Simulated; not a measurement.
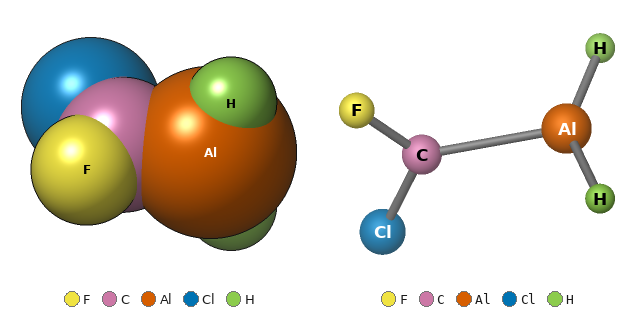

Two views of one molecule.

Charge +1, singlet. The computed structure is the end point of a PBE0-D4/def2-TZVP optimisation. No frequency run is at hand to confirm it as a minimum.

Q: What is the molecular formula?

A: CH2AlClF(+), 6 atoms: 1 carbon, 2 hydrogen, 1 aluminium, 1 chlorine and 1 fluorine.

Q: How many atoms are distinct by symmetry?

A: 5: 1 F, 1 C, 1 Al, 1 Cl, 2 H.

Q: Which point group does it belong to?

A: Cs.

Q: Count the bonded pairs by element.

A: 2 Al–H, 1 C–F, 1 C–Al, 1 C–Cl. Sticks follow a distance rule.

Cost: the PBE0-D4/def2-TZVP run behind this (6 atoms in its input) needed 21 s on 2 threads of Intel Xeon Platinum 8488C. The host was shared, and the program was a development build.
